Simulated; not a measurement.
# Dielectric response of BaS (001) films, part 5 of 5

How well do thin rocksalt BaS (001) films screen a perpendicular field?

Plane-wave DFT, PBE, built-in PAW (set soft_1); PAW set soft_1 (the session's first sound run).

So far. Step 26 (Response with the atoms relaxed, 16 atoms, units 8): The induced dipole is that of a conductor 24.92 Å thick. Step 29 (The bulk crystal): The gap is 2.21 eV.

**30. Band edges against the vacuum, levels PBE**

This step: plane-wave DFT, PBE, built-in PAW (set soft_1); band edges against the vacuum, bulk levels by PBE; PAW set soft_1.

System of this step: BaS (001), 8 units. The cell holds 16 atoms: 8 Ba and 8 S. Cell: a = 4.518 Å, b = 4.518 Å, c = 40.365 Å, α = 90.0°, β = 90.0°, γ = 90.0°. It derives from BaS (rocksalt BaS). Vacuum lies along c.

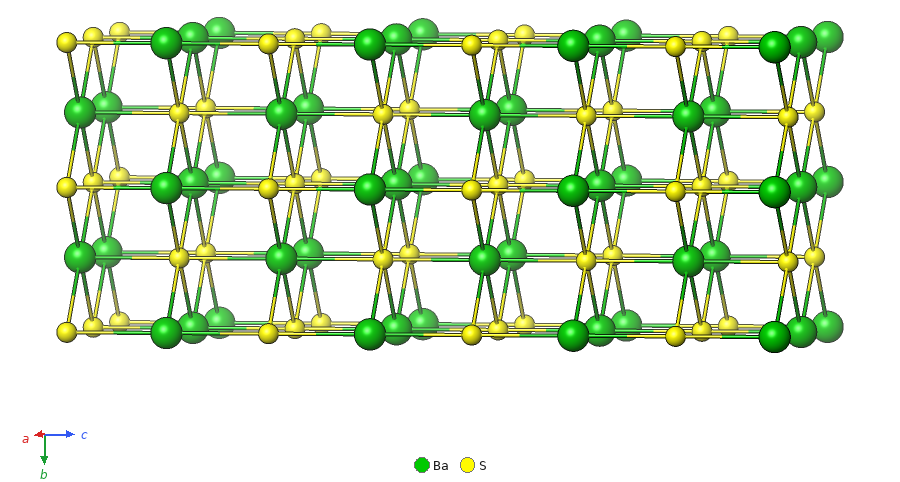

The cell of this step (barium green, sulfur yellow). 2×2×1 cells are drawn. Some periodic images of atoms are drawn too.

The averaged potential in the middle of the thickest slab ties the bulk's levels to the vacuum level.

Input file align.yaml:

```yaml
surface:
  bulk: { run: bulk.run }
  slab: { run: end8.run, axis: 3 }
  face: plus
  period: 3.195
```

Started as:

```console
$ dft align-bands align.yaml -- --threads 4 --pin off
```

Numbers of over 12 decimals in the logs are rounded to 6 here.

Output:

```text
plus face
ionisation energy 4.360 eV
electron affinity 2.152 eV
  bulk: levels by pbe on the potential of pbe; from 18.59 to 21.78 Å its average varies by 0.1136 eV and climbs by -0.0000; the bulk's density to 0.89 % (its layers are strained against the bulk's: take a thicker slab or side, or run the bulk at their strain)
  vacuum: slopes by 0.0000 eV/Å; line-up 6.7674 eV
  the slab's own level stands +0.135 eV from the bulk's
  of the slab's run: its band edges are its mesh's, and a band can turn off it. A run with kpoints.band_path: { path: [VBM, CBM], npoints: 1 } finds the zone's; the potential's macroscopic average varies by 0.1136 eV from 18.585 to 21.780 Å, more than 0.03 eV: the crystal is too thin there to have an interior, or the window reaches out of it, or the period is not the layers'
```

The job ended after 0.06 s (4 threads of Arm Neoverse V1, shared host).

This step gave:

* ionisation energy: 4.360 eV
* electron affinity: 2.152 eV
* slab level shift: 0.1348 eV

Check by hand: ionisation energy less affinity, 4.36 − (2.15) = 2.21 eV, is the bulk gap at this level.

The program warns that the averaged potential varies by 0.11 eV in the slab's middle, which these edges carry as an error.

**31. The bulk with HSE06, k-mesh 6×6×6**

This step: plane-wave DFT, HSE06, built-in PAW (set soft_1); PAW set soft_1.

System of this step: rocksalt BaS. The structure is cubic, space group Fm-3m (No. 225). The conventional cell has a = 6.390 Å, b = 6.390 Å, c = 6.390 Å, α = 90.00°, β = 90.00°, γ = 90.00°. Ba has 6 S at 3.19 Å nearest. Nearest to S lie 6 Ba at 3.19 Å. Farther neighbours and most contacts between anions are not listed.

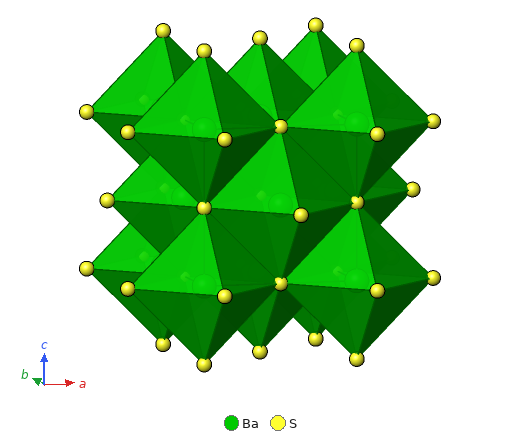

The cell of this step (barium green, sulfur yellow). Some periodic images of atoms are drawn too.

A hybrid functional removes part of the gap error, and is affordable in the small bulk cell.

Input file input.yaml:

```yaml
crystal:
  lattice:
    - [0.0, 3.195, 3.195]
    - [3.195, 0.0, 3.195]
    - [3.195, 3.195, 0.0]
  atoms:
    - { symbol: Ba, position: [0.0, 0.0, 0.0] }
    - { symbol: S, position: [0.5, 0.5, 0.5] }
kpoints:
  mp_grid: { grid: [6, 6, 6] }
hamiltonian:
  xc: hse06
  pseudopotentials: { kind: paw, paw: { folder: soft_1 } }
scf:
  occupations: { method: fixed }
  convergence: { dr2_threshold: 1.0e-08 }
output:
  eigenvalues: true
checkpoint:
  write: bulk-hse.run
  compress: false
  write_wavefunctions: false
```

Started as:

```console
$ dft run input.yaml --threads 4 --pin off --max-ram 8192MiB --backend cpu --events-out ev --progress --plain --runs-dir out
```

Output:

```text
[...]
davidson cushion auto → on  (no smearing: the cushion is to keep the highest requested band from converging to the state above it; pin scf.eigensolver.cushion to override)
Crystal: 2 atoms, lattice volume = 65.229 Å³
Basis set: ecut = 420 eV, 1243 PW (Γ)
Bands: 12, of which v1, the nominal top of the filled ones, is band 8 counted from 1 (7 counted from 0)
Symmetry: 48 space group operations
[...]
k-points: 16 of 216
[...]
SCF iter   1: F=—  HF=-6856.085816 eV  |F-HF|=—  |Δ(HF+E_count)|=         —  Δρ=2.14e-2  dr2=4.80e-1  ethr=1.00e-1  ⟨swp⟩=6.4  Hψ=699  notcnv=0
[...]
SCF iter   5: F=-6856.019548 eV  HF=-6856.019544 eV  |F-HF|=4.06e-6  |Δ(HF+E_count)|=   4.90e-4  Δρ=8.10e-5  dr2=3.42e-6  ethr=4.58e-6  ⟨swp⟩=4.4  Hψ=614  notcnv=0  defer=2
SCF 1 stopped early in 5 iterations: F = -6856.019548 eV  dr2 = 3.42e-6
[...]
Exchange kernel: α = 0.2500, screened, ω = 0.2079 Å⁻¹, Wigner–Seitz truncation, v(0) = 1046.8916 eV·Å³, q-mesh 6×6×6, nearest image of the exchange supercell L = 27.11 Å, pair-density grid 18×18×18, without the augmentation charges, whose exchange is taken in its separable form by FFT convolution over the k-point mesh (sized by the pseudopotential files, 25×25×25 at the most), smooth part of the exact exchange by density-matrix convolution
Frozen-core exchange: fock
SCF iter   1: F=—  HF=-6861.625497 eV  |F-HF|=—  |Δ(HF+E_count)|=         —  Δρ=2.69e-3  dr2=8.91e-3  ethr=2.14e-7  ⟨swp⟩=10.2  Hψ=1360  notcnv=0
[...]
SCF iter   4: F=-6861.625591 eV  HF=-6861.625592 eV  |F-HF|=9.00e-8  |Δ(HF+E_count)|=   1.15e-5  Δρ=4.11e-5  dr2=3.54e-6  ethr=2.14e-7  ⟨swp⟩=4.4  Hψ=705  notcnv=0
SCF 2 stopped early in 4 iterations: F = -6861.625591 eV  dr2 = 3.54e-6
hybrid outer 1: dexx = +3.606e-3 eV, tail = 1.13e-5 eV
[...]
Frozen-core exchange: fock
SCF iter   1: F=—  HF=-6861.625649 eV  |F-HF|=—  |Δ(HF+E_count)|=         —  Δρ=3.29e-5  dr2=5.74e-7  ethr=3.54e-7  ⟨swp⟩=3.1  Hψ=504  notcnv=0
[...]
SCF iter   4: F=-6861.625649 eV  HF=-6861.625649 eV  |F-HF|=3.12e-10  |Δ(HF+E_count)|=   3.64e-9  Δρ=8.27e-7  dr2=2.01e-9  ethr=9.15e-11  ⟨swp⟩=3.1  Hψ=540  notcnv=0  defer=2
SCF 3 converged in 4 iterations: F = -6861.625649 eV  dr2 = 2.01e-9
hybrid outer 2: dexx = +7.236e-7 eV, tail = 5.93e-9 eV, Δε = 1.25e-3 eV (about 2.81e-5 eV left of the loop's levels)
hybrid SCF converged: 2 outer / 8 inner (+5 warm-up), last move |dexx| = 7.24e-7 eV, tail = 5.93e-9 eV
[...]
Free energy (F): -6861.625649 eV
Frozen-core exchange: fock
[...]
Internal energy: -6861.625649 eV  (E = F + TS)
E sigma→0 (E₀):  -6861.625649 eV
Fermi energy:    5.144043 eV
[...]
--- Band table (eV; the first three rows and the last of 16) ---
  k-point 0: bands = [... 4 lower, -6.2224, 5.1440, 5.1440, 5.1440, 9.8069, 10.1548, 10.1548, 10.1548]
  k-point 1: bands = [... 4 lower, -5.5418, 4.5031, 4.8146, 4.8146, 10.1358, 10.5691, 10.5691, 10.7991]
  k-point 2: bands = [... 4 lower, -4.9112, 3.5484, 4.2831, 4.2831, 10.6423, 11.6953, 11.6953, 12.3293]
  k-point 15: bands = [... 4 lower, -5.5131, 4.2321, 4.6234, 4.7865, 9.3633, 11.7948, 12.5942, 13.3866]
```

The job ended after 9.6 s (4 threads; peak memory 1.9 GiB; 32 s of CPU time).

Numbers from this step:

```
gap on the k-mesh : 3.116 eV
```

The gap is 3.12 eV.

**32. Band edges against the vacuum, levels HSE06**

This step: plane-wave DFT, PBE, built-in PAW (set soft_1); band edges against the vacuum, bulk levels by HSE06; PAW set soft_1.

System of this step: BaS (001), 8 units. The cell holds 16 atoms: 8 Ba and 8 S. Cell: a = 4.518 Å, b = 4.518 Å, c = 40.365 Å, α = 90.0°, β = 90.0°, γ = 90.0°. It derives from BaS (rocksalt BaS). Vacuum lies along c.

The same line-up with the hybrid's levels.

Input file align.yaml:

```yaml
surface:
  bulk: { run: bulk.run, levels_from: { run: bulk-hse.run } }
  slab: { run: end8.run, axis: 3 }
  face: plus
  period: 3.195
```

Started as:

```console
$ dft align-bands align.yaml -- --threads 4 --pin off
```

Output:

```text
plus face
ionisation energy 5.008 eV
electron affinity 1.892 eV
  bulk: levels by hse06 on the potential of pbe; from 18.59 to 21.78 Å its average varies by 0.1136 eV and climbs by -0.0000; the bulk's density to 0.89 % (its layers are strained against the bulk's: take a thicker slab or side, or run the bulk at their strain)
  vacuum: slopes by 0.0000 eV/Å; line-up 6.7674 eV
  of the bulk's run: of the levels' run: its band edges are its mesh's, and a band can turn off it. A run with kpoints.band_path: { path: [VBM, CBM], npoints: 1 } finds the zone's; its band edges are of a coarser mesh than the slab's or the interface's, whose density can shift them: a run under levels_from is taken as it is
[...]
```

Wall time 0.08 s (4 threads).

This step gave:

* ionisation energy: 5.008 eV
* electron affinity: 1.892 eV

Check by hand: ionisation energy less affinity, 5.01 − (1.89) = 3.12 eV, is the bulk gap at this level.

The program warns that the averaged potential varies by 0.11 eV in the slab's middle, which these edges carry as an error.

**33. Varying the input: kpoints.mp_grid.shift = [0.5, 0.5, 0.0]**

This step: plane-wave DFT, PBE, built-in PAW (set soft_1).

System of this step: BaS (001), 3 units. The cell holds 6 atoms: 3 Ba and 3 S. Cell: a = 4.518 Å, b = 4.518 Å, c = 24.390 Å, α = 90.0°, β = 90.0°, γ = 90.0°. It derives from BaS (rocksalt BaS). Vacuum lies along c.

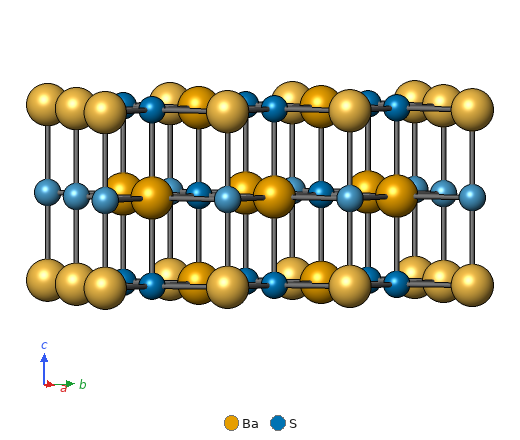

The cell of this step (barium orange, sulfur blue). 1×2×1 cells are drawn. Some periodic images of atoms are drawn too.

A run with a changed input: it repeats the earlier run at 0.1 V/Å, 3 units with kpoints.mp_grid.shift to [0.5, 0.5, 0.0].

Input file input.yaml:

```yaml
crystal:
  lattice:
    - [4.51841233, 0.0, 0.0]
    - [0.0, 4.51841233, 0.0]
    - [0.0, 0.0, 24.39]
  atoms:
    - { symbol: Ba, position: [0.5, 0.5, 0.3705645628] }
    - { symbol: S, position: [0.0, 0.0, 0.3699387765] }
    - { symbol: Ba, position: [0.0, 0.0, 0.4999999866] }
    - { symbol: S, position: [0.5, 0.5, 0.5000000122] }
    - { symbol: Ba, position: [0.5, 0.5, 0.6294354226] }
    - { symbol: S, position: [0.0, 0.0, 0.6300612393] }
kpoints:
  mp_grid: { grid: [6, 6, 1], shift: [0.5, 0.5, 0.0] }
hamiltonian:
  xc: pbe
  pseudopotentials: { kind: paw, paw: { folder: soft_1 } }
scf:
  occupations: { method: fixed }
  convergence: { dr2_threshold: 1.0e-10 }
efield:
  axis: 3
  dipole_correction: true
  ramp_position: 0.97
  ramp_width: 0.06
  amplitude: 0.1
output:
  write_potential: true
  write_density: true
  volumetric_format: npy
```

Started as:

```console
$ dft run input.yaml --threads 4 --pin off --max-ram 8192MiB --backend cpu --events-out ev --progress --plain --runs-dir out
```

Output:

```text
[...]
Crystal: 6 atoms, lattice volume = 497.947 Å³
Basis set: ecut = 420 eV, 9769 PW (Γ)
Bands: 30, of which v1, the nominal top of the filled ones, is band 24 counted from 1 (23 counted from 0)
Symmetry: 8 space group operations
k-points: 6 of 36
[...]
SCF iter   1: F=—  HF=-20569.821400 eV  |F-HF|=—  |Δ(HF+E_count)|=         —  Δρ=2.29e-2  dr2=8.55e0  ethr=3.10e-3  p=0.113 e·Å  D=4.12e-2 V/Å  ΔV_dip=-1.00 eV  dr2_dipole=1.70e-3  V_vac-E_F(+/−)=9.60/8.38 eV  ⟨swp⟩=7.8  Hψ=861  notcnv=0  defer=18
[...]
SCF iter  12: F=-20567.289623 eV  HF=-20567.289623 eV  |F-HF|=8.37e-11  |Δ(HF+E_count)|=   1.24e-9  Δρ=1.31e-7  dr2=9.29e-11  ethr=1.00e-12  p=0.092 e·Å  D=3.33e-2 V/Å  ΔV_dip=-0.81 eV  dr2_dipole=9.81e-12  V_vac-E_F(+/−)=4.92/3.50 eV  ⟨swp⟩=18.2  Hψ=1058  notcnv=0
SCF 1 converged in 12 iterations: F = -20567.289623 eV  dr2 = 9.29e-11
[...]
SCF converged after 12 iterations
[...]
Free energy (F): -20567.289623 eV
[...]
Internal energy: -20567.289623 eV  (E = F + TS)
E sigma→0 (E₀):  -20567.289623 eV
Fermi energy:    -0.234799 eV
Dipole field:    D = 0.033331 V/Å  (p = 0.091721 e·Å, saw-weighted, corrected)
Work function:   not extracted (applied field tilts the vacuum); planar V_es + V_field profile in the machine report
[...]
--- Band table (eV; the first three rows and the last of 6) ---
  k-point 0: bands = [... 20 lower, -0.5100, -0.4679, -0.3692, -0.2348, 2.2695, 2.7277, 2.7785, 3.2457, ... 2 higher]
  k-point 1: bands = [... 20 lower, -0.9036, -0.7169, -0.5870, -0.5269, 3.0971, 3.2101, 3.4400, 3.6447, ... 2 higher]
  k-point 2: bands = [... 20 lower, -1.1031, -0.9937, -0.9761, -0.5871, 3.6316, 3.7701, 4.0975, 4.5175, ... 2 higher]
  k-point 5: bands = [... 20 lower, -0.6493, -0.5917, -0.4204, -0.3146, 2.3816, 2.5574, 3.6487, 3.7359, ... 2 higher]
```

It took 4.1 s on 4 threads; peak memory 0.66 GiB; 16 s of CPU time.

This step gave:

```
gap on the k-mesh       : 2.504 eV
dipole along the normal : 0.09172 e·Å
```

| quantity | this run | earlier run | difference |
| --- | --- | --- | --- |
| dipole along the normal (e·Å) | 0.09172 | 0.09172 | 1.1e-6 |
| gap on the k-mesh (eV) | 2.504 | 2.160 | 0.34 |

What moves beyond 0.01 in its unit (for the dipole 0.5 % and 5e-5 e·Å): gap on the k-mesh (+0.345 eV).

**34. Varying the input: basis.ecutrho_ratio = 6**

Another changed input: it repeats the earlier run at 0.1 V/Å, 3 units with basis.ecutrho_ratio to 6.

Changes to input.yaml since step 33:

```diff
@@ -13,3 +13,3 @@
 kpoints:
-  mp_grid: { grid: [6, 6, 1], shift: [0.5, 0.5, 0.0] }
+  mp_grid: { grid: [6, 6, 1] }
 hamiltonian:
@@ -30 +30,3 @@
   volumetric_format: npy
+basis:
+  ecutrho_ratio: 6
```

Output:

```text
[...]
Crystal: 6 atoms, lattice volume = 497.947 Å³
Basis set: ecut = 420 eV, 9769 PW (Γ)
Bands: 30, of which v1, the nominal top of the filled ones, is band 24 counted from 1 (23 counted from 0)
Symmetry: 8 space group operations
k-points: 10 of 36
[...]
SCF iter   1: F=—  HF=-20569.820652 eV  |F-HF|=—  |Δ(HF+E_count)|=         —  Δρ=2.29e-2  dr2=8.55e0  ethr=3.10e-3  p=0.113 e·Å  D=4.12e-2 V/Å  ΔV_dip=-1.00 eV  dr2_dipole=1.70e-3  V_vac-E_F(+/−)=9.57/8.35 eV  ⟨swp⟩=7.8  Hψ=1449  notcnv=0  defer=32
[...]
SCF iter  12: F=-20567.289139 eV  HF=-20567.289139 eV  |F-HF|=6.91e-11  |Δ(HF+E_count)|=   1.14e-9  Δρ=1.11e-7  dr2=7.77e-11  ethr=1.00e-12  p=0.092 e·Å  D=3.33e-2 V/Å  ΔV_dip=-0.81 eV  dr2_dipole=8.22e-12  V_vac-E_F(+/−)=4.86/3.44 eV  ⟨swp⟩=18.3  Hψ=1795  notcnv=0
SCF 1 converged in 12 iterations: F = -20567.289139 eV  dr2 = 7.77e-11
[...]
SCF converged after 12 iterations
[...]
Free energy (F): -20567.289139 eV
[...]
Internal energy: -20567.289139 eV  (E = F + TS)
E sigma→0 (E₀):  -20567.289139 eV
Fermi energy:    -0.174032 eV
Dipole field:    D = 0.033332 V/Å  (p = 0.091725 e·Å, saw-weighted, corrected)
Work function:   not extracted (applied field tilts the vacuum); planar V_es + V_field profile in the machine report
[...]
--- Band table (eV; the first three rows and the last of 10) ---
  k-point 0: bands = [... 20 lower, -0.3066, -0.3066, -0.1740, -0.1740, 1.9857, 2.5178, 2.6105, 3.1431, ... 2 higher]
  k-point 1: bands = [... 20 lower, -0.6423, -0.5761, -0.4929, -0.4459, 2.5173, 2.8345, 2.9993, 3.3415, ... 2 higher]
  k-point 2: bands = [... 20 lower, -1.0193, -0.9824, -0.8906, -0.5743, 3.3471, 3.7181, 3.7996, 3.9862, ... 2 higher]
  k-point 9: bands = [... 20 lower, -0.5851, -0.4108, -0.4108, -0.2591, 2.3072, 2.3072, 3.5822, 3.5822, ... 2 higher]
```

Run time: 6.1 s. Hardware: 4 threads; peak memory 0.83 GiB.

Numbers from this step:

```yaml
gap_on_the_k_mesh: 2.160 eV
```

| quantity | this run | earlier run | difference |
| --- | --- | --- | --- |
| dipole along the normal (e·Å) | 0.09172 | 0.09172 | 4.8e-6 |
| gap on the k-mesh (eV) | 2.160 | 2.160 | -1.0e-5 |

Nothing in the table moves by 0.01 in its unit (for the dipole 0.5 % and 5e-5 e·Å).

**35. What came out**

* electronic ε from the thickness series: 4.77
* static ε from the thickness series: 14.7
* local electronic ε, middle of 8 units: 4.75
* ionisation energy, levels by PBE: 4.36 eV
* electron affinity, levels by PBE: 2.15 eV
* ionisation energy, levels by HSE06: 5.01 eV
* electron affinity, levels by HSE06: 1.89 eV

**Reading.** The films give an electronic ε of 4.77 and a static ε of 14.7. The slope of the series and the field inside the thickest film give 4.77 and 4.75, in agreement. Ions raise ε from 4.77 to 14.7. HSE06 levels deepen the valence edge by 0.65 eV on the same PBE surface dipole. The alignment warns that the averaged potential still varies by 0.11 eV in the slab's middle, which the band edges carry as an error. The in-plane lattice constants are held at typed bulk values. Semilocal functionals tend to overestimate the electronic ε a little.

[Logs are printed without paths, hosts, clocks, repeated set-up lines and the standing remarks that a program may print on its own settings, such as how far it seeks lower states.]

[Hosts, paths, dates, database ids (printed as entryN), source tags and the programs' standing remarks are cut or masked in the printed files.]

[Maps of the electrostatic potential energy from the program leave out the sawtooth potential of an applied field or a dipole correction, so their vacuum need not be flat; planar profiles and work functions include it.]
